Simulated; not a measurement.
Single-point calculation of K6Sn2Ta8O24

The run: single-point calculation of K6Sn2Ta8O24 (defect cell, 40 atoms in the cell). Method and program: DFT, r2SCAN, PAW, plane waves.

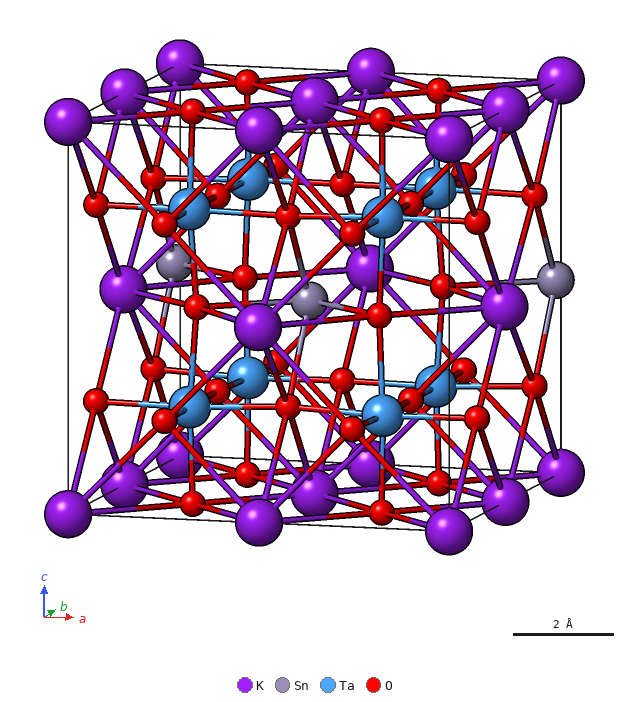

The structure as given in the input (ball-and-stick view of the cell of the calculation, seen slightly off an axis).

**Key numbers**

```tsv
quantity	value
outcome	converged
electrons treated	330
free energy	−114579.2794 eV
Fermi energy	12.624 eV
largest force (length of the vector)	0.185 eV/Å
hardware	8 threads of Intel Xeon, 14 GiB of memory available, shared host
wall time	8.6 s (CPU time 57 s)
peak memory	1.9 GiB
```

**Remarks**

Spin–orbit coupling is left out, which matters for Ta. The k-point mesh may be coarse for a cell of this size, so the results may not be converged.

**Input**
```yaml
crystal:
  lattice:
    - [7.970878, 0.000000, 0.000000]
    - [0.000000, 7.970878, 0.000000]
    - [0.000000, 0.000000, 7.970878]
  atoms:
    - { symbol: K, position: [0.000504, 0.996787, 0.000474] }
    - { symbol: K, position: [0.000457, 0.500892, 0.000397] }
    - { symbol: K, position: [0.000038, 0.492966, 0.499626] }
    - { symbol: K, position: [0.500484, 0.000815, 0.000359] }
    - { symbol: K, position: [0.500030, 0.993066, 0.499759] }
    - { symbol: K, position: [0.500534, 0.496856, 0.000629] }
    - { symbol: Sn, position: [0.001896, 0.946402, 0.499509] }
    - { symbol: Sn, position: [0.501944, 0.446411, 0.500409] }
    - { symbol: Ta, position: [0.246430, 0.246606, 0.246976] }
    - { symbol: Ta, position: [0.246414, 0.244855, 0.751943] }
    - { symbol: Ta, position: [0.253372, 0.745841, 0.247421] }
    - { symbol: Ta, position: [0.254419, 0.745191, 0.753475] }
    - { symbol: Ta, position: [0.753351, 0.245902, 0.247524] }
    - { symbol: Ta, position: [0.754422, 0.245067, 0.753590] }
    - { symbol: Ta, position: [0.746491, 0.746634, 0.246865] }
    - { symbol: Ta, position: [0.746376, 0.744823, 0.751948] }
    - { symbol: O, position: [0.252212, 0.252496, 0.999642] }
    - { symbol: O, position: [0.260358, 0.260899, 0.500243] }
    - { symbol: O, position: [0.249199, 0.751382, 0.999385] }
    - { symbol: O, position: [0.238746, 0.764193, 0.499133] }
    - { symbol: O, position: [0.749181, 0.251263, 0.999388] }
    - { symbol: O, position: [0.738719, 0.264127, 0.499260] }
    - { symbol: O, position: [0.752178, 0.752426, 0.999697] }
    - { symbol: O, position: [0.760422, 0.760890, 0.500223] }
    - { symbol: O, position: [0.999266, 0.251077, 0.250290] }
    - { symbol: O, position: [0.999673, 0.251986, 0.751495] }
    - { symbol: O, position: [0.999729, 0.763816, 0.256596] }
    - { symbol: O, position: [0.999312, 0.765398, 0.742283] }
    - { symbol: O, position: [0.499714, 0.263736, 0.256689] }
    - { symbol: O, position: [0.499344, 0.265499, 0.742334] }
    - { symbol: O, position: [0.499278, 0.751127, 0.250294] }
    - { symbol: O, position: [0.499624, 0.751938, 0.751447] }
    - { symbol: O, position: [0.251613, 0.003514, 0.248237] }
    - { symbol: O, position: [0.252210, 0.002625, 0.749432] }
    - { symbol: O, position: [0.243949, 0.502973, 0.248923] }
    - { symbol: O, position: [0.244191, 0.503388, 0.746948] }
    - { symbol: O, position: [0.744016, 0.002945, 0.248973] }
    - { symbol: O, position: [0.744138, 0.003326, 0.746959] }
    - { symbol: O, position: [0.751629, 0.503497, 0.248259] }
    - { symbol: O, position: [0.752103, 0.502538, 0.749421] }
  symmetry: { detect: false }
kpoints:
  mp_grid: { grid: [1, 1, 1], shift: [0.25, 0.25, 0.25] }
hamiltonian:
  xc: r2scan
scf:
  occupations: { method: fermi_dirac, width: 0.01 }
output:
  forces: true
  eigenvalues: true
  populations: true
  eigenstates: { kpoints: [[0.25, 0.25, 0.25]], e_range: [-6.0, 6.0], localisation: true }
  write_density: true
  write_potential: true
  elf: true
  volumetric_format: npy
```

Launch command:
```bash
dft run in.yaml --threads 8 --pin off --max-ram 13300MiB --runs-dir r --events-out ev --progress --plain
```

**Output**
```
Pseudopotentials: kind: paw
Functional definition: r2SCAN
  parameter k0 = 0.174
  parameter k1 = 0.065
  parameter a1 = 4.9479
  exchange = r2scan_x(k0 = k0, k1 = k1, a1 = a1)
  correlation = r2scan_c
Crystal: 40 atoms, lattice volume = 506.429 Å³
Basis set: ecut = 500 eV, 12965 PW (Γ), exchange–correlation on 240×240×240 points (64 copies of the dense FFT grid, shifted against one another)
Bands: 205, of which v1, the nominal top of the filled ones, is band 165 counted from 1 (164 counted from 0)
Symmetry: 1 space group operations
k-points: 1
Non-local potential: K, projectors of the file, l = 0: 3, l = 1: 2, l = 2: 2
Non-local potential: Sn, projectors of the file, l = 0: 2, l = 1: 2, l = 2: 2, l = 3: 2
Non-local potential: Ta, projectors of the file, l = 0: 3, l = 1: 2, l = 2: 2, l = 3: 1
Non-local potential: O, projectors of the file, l = 0: 2, l = 1: 2, l = 2: 1
PAW form: soft (Blöchl's): semilocal exchange-correlation on the pseudo side does not see the compensation charge
PAW frozen core: K, regenerated for the run's functional (the file was generated under x = pbe(κ = 0.804, μ = 0.2195149727645171), c = pbe(β = 0.06672455060314922))
PAW frozen core: Sn, regenerated for the run's functional (the file was generated under x = pbe(κ = 0.804, μ = 0.2195149727645171), c = pbe(β = 0.06672455060314922))
PAW frozen core: Ta, regenerated for the run's functional (the file was generated under x = pbe(κ = 0.804, μ = 0.2195149727645171), c = pbe(β = 0.06672455060314922))
PAW frozen core: O, regenerated for the run's functional (the file was generated under x = pbe(κ = 0.804, μ = 0.2195149727645171), c = pbe(β = 0.06672455060314922))
PAW one-centre angular grid: K, 302 points (default); XC on 160 Gauss nodes
PAW one-centre angular grid: Sn, 590 points (default); XC on 249 of its mesh's 2787 points in the sphere
PAW one-centre angular grid: Ta, 590 points (default); XC on 160 Gauss nodes
PAW one-centre angular grid: O, 302 points (default); XC on 160 Gauss nodes
Initial density: superposition of atomic densities (neutral atoms: chi_scale 0, normalization atom), corrected by the library's trained network
Initial wavefunctions: pseudopotential atomic-orbital guess
Functional: x = r2scan, c = r2scan; τ floored in thin density (d = 2e-4 eV/Å³)
SCF iter   1: F=—  HF=-114578.587985 eV  |F-HF|=—  |Δ(HF+E_count)|=         —  Δρ=8.96e-3  dr2=3.21e-1  dr2_τ=1.88e0  ethr=1.77e-3  ⟨swp⟩=6.0  Hψ=852  notcnv=0  defer=2
preconditioner: auto → Resta (q_TF=auto, 2.540 Å⁻¹)  ε∞=4.3  [insulator: Δε(μ)=0.116 eV  Ē_g=14.577 eV  σ=0.010 eV  W_gap=0.99  n_scr=146 (ndim 8)  ℏωp=26.3 eV  f_vac=0.011  D(μ)=1.19/eV (n_scr^D=0)  ε∞_Penn≈4.3]
SCF iter   2: F=—  HF=-114579.281852 eV  |F-HF|=—  |Δ(HF+E_count)|=   6.94e-1  Δρ=5.38e-3  dr2=8.82e-2  dr2_τ=9.77e-3  ethr=9.72e-5  ⟨swp⟩=2.0  Hψ=364  notcnv=0  defer=29
SCF iter   3: F=—  HF=-114579.283443 eV  |F-HF|=—  |Δ(HF+E_count)|=   1.59e-3  Δρ=2.77e-3  dr2=1.18e-1  dr2_τ=5.08e-3  ethr=2.67e-5  ⟨swp⟩=4.0  Hψ=283  notcnv=0  defer=29
SCF iter   4: F=—  HF=-114579.301306 eV  |F-HF|=—  |Δ(HF+E_count)|=   1.79e-2  Δρ=5.93e-3  dr2=6.53e-1  dr2_τ=2.15e-2  ethr=2.67e-5  ⟨swp⟩=6.0  Hψ=267  notcnv=0  defer=29  recentre
SCF iter   5: F=—  HF=-114579.279674 eV  |F-HF|=—  |Δ(HF+E_count)|=   2.16e-2  Δρ=4.97e-4  dr2=8.03e-4  dr2_τ=1.76e-4  ethr=2.67e-5  ⟨swp⟩=2.0  Hψ=246  notcnv=0  defer=29
SCF iter   6: F=—  HF=-114579.279796 eV  |F-HF|=—  |Δ(HF+E_count)|=   1.22e-4  Δρ=2.36e-4  dr2=2.28e-4  dr2_τ=2.05e-5  ethr=2.43e-7  ⟨swp⟩=2.0  Hψ=251  notcnv=0  defer=29
SCF iter   7: F=—  HF=-114579.279864 eV  |F-HF|=—  |Δ(HF+E_count)|=   6.81e-5  Δρ=1.56e-4  dr2=1.11e-4  dr2_τ=1.25e-5  ethr=6.90e-8  ⟨swp⟩=2.0  Hψ=293  notcnv=0  defer=29
SCF iter   8: F=—  HF=-114579.279870 eV  |F-HF|=—  |Δ(HF+E_count)|=   5.71e-6  Δρ=3.40e-5  dr2=6.49e-6  dr2_τ=2.96e-7  ethr=3.36e-8  ⟨swp⟩=2.0  Hψ=251  notcnv=0  defer=29
SCF iter   9: F=—  HF=-114579.279382 eV  |F-HF|=—  |Δ(HF+E_count)|=   4.88e-4  Δρ=1.94e-5  dr2=1.99e-6  dr2_τ=2.26e-7  ethr=1.97e-9  ⟨swp⟩=2.0  Hψ=293  notcnv=0  defer=29
SCF iter  10: F=—  HF=-114579.279381 eV  |F-HF|=—  |Δ(HF+E_count)|=   2.89e-7  Δρ=5.35e-6  dr2=2.23e-7  dr2_τ=2.11e-8  ethr=6.02e-10  ⟨swp⟩=2.0  Hψ=290  notcnv=0  defer=29
SCF iter  11: F=-114579.279381 eV  HF=-114579.279381 eV  |F-HF|=6.52e-9  |Δ(HF+E_count)|=   3.81e-9  Δρ=1.94e-6  dr2=2.12e-8  dr2_τ=2.21e-9  ethr=3.03e-11  ⟨swp⟩=16.0  Hψ=1572  notcnv=0
SCF 1 converged in 11 iterations: F = -114579.279381 eV  dr2 = 2.12e-8
  greatest PAW one-centre occupation: 0.998 electrons in one spin orbital (limit 2), on the Ta atom at site 13 (counted from 0), in its partial waves of l = 0
```

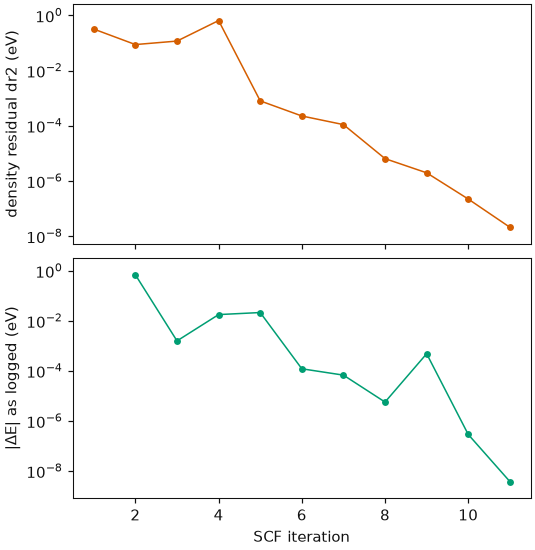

Convergence of the self-consistent field: density residual dr2 and size of the energy change against the SCF iteration. The residual comes down, with one marked jump up, by a factor of about 6, at step 4.

```
NSCF: frozen V_eff on 1 k-points
SCF converged after 11 iterations
Free energy (F): -114579.279381 eV
Harris-Foulkes:  -114579.279381 eV  (|F-HF|=6.52e-9)
Internal energy: -114579.278370 eV  (E = F + TS)
E sigma→0 (E₀):  -114579.278876 eV
Entropy (-TS):   -0.001011 eV (-0.025 meV/atom)
Fermi energy:    12.624132 eV
--- Per-component energies (eV) ---
  E_band       = -2188.339844
  E_kinetic    = 9078.176837
  E_local      = -18286.252354  (includes V_loc(G=0)·N_el)
  E_nonlocal   = 1260.577703
  E_hartree    = 6899.979016
  E_xc         = -4967.287556
  E_vxc        = -5655.193509  (∫ρ·V_xc dr)
  E_paw        = -84261.841106  (= ΣΔE_a)
  E_vpaw       = -2714.605919  (= ΣTr[D̂ρ^β])
  E_aug_tail   = 0.024950  (compensation charges beyond the density's cutoff)
  E_vtau       = 328.974414  (kinetic-family band-sum trace: ∫τ·v_τ [+ j·A + Jᵃ·Aᵃ] dr)
  E_ewald      = -24296.132565
  E_core_change = -6.523295  (= ΣΔE_core)
  E_smearing   = -0.001011  (= −TS)
  E_closure    = -0.000000  (closes the sum)
  Σ components = -114579.279381   (vs F -114579.279381, Δ=0.00e0)
--- Forces (eV/Å), atoms counted from 1 ---
  atom   1  K      0.00058540     0.02008557    -0.00746238
  atom   2  K     -0.00271461     0.00714720    -0.00876701
  atom   3  K     -0.00639825     0.00762204     0.00037373
  atom   4  K     -0.00529840     0.01131526    -0.00340480
  atom   5  K     -0.00430444     0.00283140    -0.00828397
  atom   6  K     -0.00170301     0.01652267    -0.00674686
  atom   7  Sn     0.00854716    -0.18328923     0.02039241
  atom   8  Sn     0.01351230    -0.17873436    -0.00215260
  atom   9  Ta    -0.07881482    -0.06891234    -0.09324006
  atom  10  Ta    -0.06770969    -0.05182150     0.09419507
  atom  11  Ta     0.12491487    -0.05800206    -0.08566087
  atom  12  Ta     0.04004519    -0.10270518     0.08370848
  atom  13  Ta     0.09253890    -0.05324395    -0.08785721
  atom  14  Ta     0.07232859    -0.10129538     0.08017396
  atom  15  Ta    -0.11494935    -0.07971308    -0.06819894
  atom  16  Ta    -0.03491584    -0.04829981     0.07221280
  atom  17  O     -0.01173371    -0.00498538     0.01163772
  atom  18  O      0.09003193     0.05098517    -0.00804922
  atom  19  O     -0.01659557     0.00735182    -0.01245931
  atom  20  O     -0.12501057     0.06834419     0.01750146
  atom  21  O     -0.01630376     0.00982396     0.00097746
  atom  22  O     -0.12167896     0.06860109     0.00815764
  atom  23  O     -0.01146781    -0.00347234    -0.00439954
  atom  24  O      0.08839428     0.04973786    -0.01034328
  atom  25  O      0.00309237     0.02137562    -0.03778114
  atom  26  O     -0.00423494     0.02195040     0.00272976
  atom  27  O     -0.01096028     0.03955640     0.07888177
  atom  28  O      0.00482363     0.03728588    -0.08654603
  atom  29  O     -0.01181270     0.03773055     0.07587355
  atom  30  O      0.00282215     0.03826733    -0.09236834
  atom  31  O      0.00475126     0.02023404    -0.04145963
  atom  32  O      0.00398903     0.02422515     0.00324645
  atom  33  O      0.01454203     0.03186788     0.01333387
  atom  34  O      0.01897507     0.06237529     0.00645633
  atom  35  O      0.00355289     0.03276091     0.01150710
  atom  36  O      0.01009809     0.05529593     0.02467282
  atom  37  O      0.00742905     0.03606510     0.01174713
  atom  38  O      0.00515853     0.05429658     0.02976617
  atom  39  O      0.02053755     0.03232710     0.01038263
  atom  40  O      0.01624532     0.06887996     0.00725607
  max |Σ_I F_I| component: 3.88e-4 eV/Å
--- Band table (eV) ---
  k-point 0: bands = ["-59.8823", "-59.8811", "-59.8653", "-59.8647", "-59.8572", "-59.8564", "-59.8199", "-59.8198", "-25.8732", "-25.8722", "-25.8584", "-25.8557", "-25.8324", "-25.8279", "-25.8194", "-25.8125", "-25.8033", "-25.8024", "-25.7987", "-25.7913", "-25.7797", "-25.7734", "-25.7645", "-25.7542", "-25.7475", "-25.7450", "-25.7176", "-25.7169", "-25.7003", "-25.6994", "-25.6581", "-25.6575", "-19.4527", "-19.4490", "-19.3715", "-19.3708", "-19.3515", "-19.3501", "-11.2308", "-11.2201",
      "-11.2140", "-11.2126", "-11.2099", "-11.2078", "-11.1945", "-11.1908", "-11.1288", "-11.1277", "-9.5572", "-9.4324", "-9.3068", "-9.2947", "-9.0623", "-9.0576", "-9.0006", "-8.8080", "-8.7996", "-8.7941", "-8.7704", "-8.7664", "-8.3668", "-8.3584", "-8.2919", "-8.2661", "-8.2351", "-8.2114", "-8.1910", "-8.1748", "-8.1598", "-8.1453", "-8.1359", "-8.1037", "-2.3797", "-2.3427", "-2.2939", "-2.2729", "-2.2655", "-2.2423", "-2.2217", "-2.2170",
      "-2.2058", "-2.2042", "-2.1958", "-2.1819", "-2.1643", "-2.1549", "-2.1492", "-2.0925", "-2.0871", "-2.0833", "2.6785", "2.9590", "3.8196", "3.8402", "3.8632", "3.8707", "3.9156", "3.9262", "3.9751", "3.9965", "4.0118", "4.0221", "4.0301", "4.0581", "4.6354", "4.7216", "4.7334", "4.8679", "5.0107", "5.2875", "5.3346", "5.5527", "5.5545", "5.6564", "5.6659", "5.7672", "5.8559", "5.8954", "5.9325", "5.9533",
      "6.0176", "6.0513", "6.1248", "6.1620", "6.2153", "6.2470", "6.3213", "6.3257", "6.4673", "6.6362", "6.6771", "6.7114", "6.8295", "6.8832", "7.0304", "7.0590", "7.1517", "7.2195", "7.3280", "7.3888", "7.4759", "7.5249", "7.5518", "7.6007", "7.6060", "7.6545", "7.7429", "7.7659", "7.7948", "7.8099", "7.8133", "7.8882", "7.8927", "7.9147", "7.9311", "7.9643", "8.4720", "8.5106", "8.5528", "8.6169",
      "8.6367", "8.6726", "9.0053", "9.4598", "12.5686", "12.6797", "12.7429", "12.7510", "12.7966", "12.8072", "13.9594", "14.0843", "14.1736", "14.2595", "14.3010", "14.3069", "14.3645", "14.3912", "14.4240", "14.4535", "14.4907", "14.5508", "14.7858", "14.9211", "15.1021", "15.1683", "15.3438", "15.4369", "15.4535", "15.7134", "15.7614", "15.9335", "15.9802", "16.3655", "17.4766", "17.4953", "17.4956", "17.5020", "17.5342", "17.9573",
      "18.1169", "18.1847", "18.2034", "18.4372", "18.4854"]
--- Löwdin populations: 40 sites ---
  site symbol       q [e]
     0      K      8.2009
     1      K      8.1952
     2      K      8.2201
     3      K      8.1952
     4      K      8.2200
     5      K      8.2009
     6     Sn     13.0052
     7     Sn     13.0050
     8     Ta     11.3164
     9     Ta     11.3195
    10     Ta     11.3251
    11     Ta     11.3189
    12     Ta     11.3250
    13     Ta     11.3191
    14     Ta     11.3168
    15     Ta     11.3196
    16      O      6.7753
    17      O      6.7856
    18      O      6.7687
    19      O      6.7875
    20      O      6.7685
    21      O      6.7875
    22      O      6.7750
    23      O      6.7858
    24      O      6.7520
    25      O      6.7502
    26      O      6.8008
    27      O      6.8025
    28      O      6.8008
    29      O      6.8024
    30      O      6.7520
    31      O      6.7502
    32      O      6.7781
    33      O      6.7765
    34      O      6.7774
    35      O      6.7753
    36      O      6.7776
    37      O      6.7751
    38      O      6.7782
    39      O      6.7767
  spilling = 0.004658 (of n_electrons = 330.000000)
```

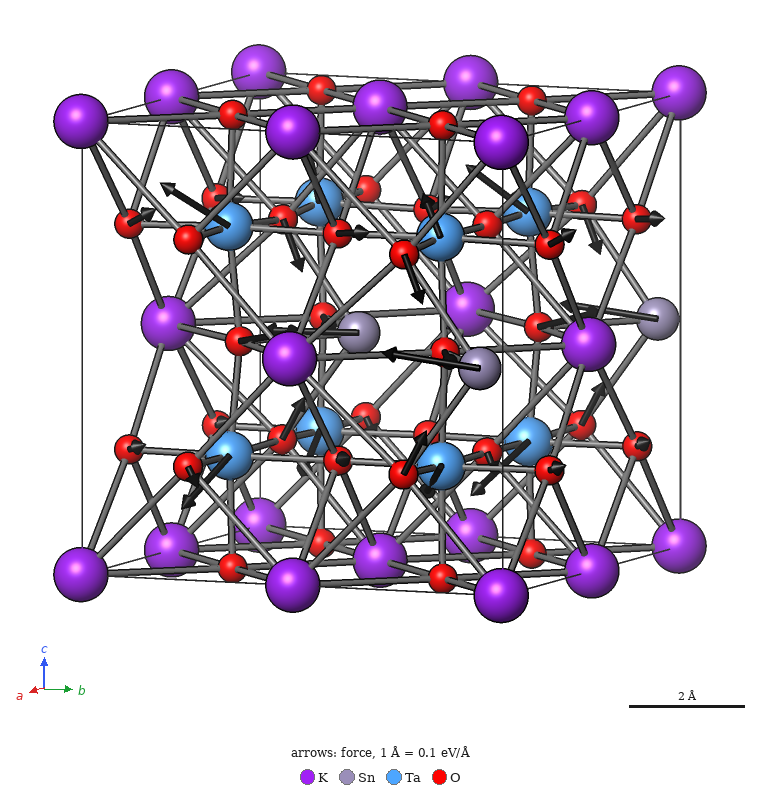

Forces on the atoms as black arrows (ball-and-stick view of the cell of the calculation, seen slightly off an axis); the smallest are left out. The largest act on Sn7, Sn8 (0.18 eV/Å); Ta11 (0.16 eV/Å); Ta15 (0.16 eV/Å); Ta14 (0.15 eV/Å), among others. Atoms are counted from 1 in the order of the input and aren't labelled in the picture. 
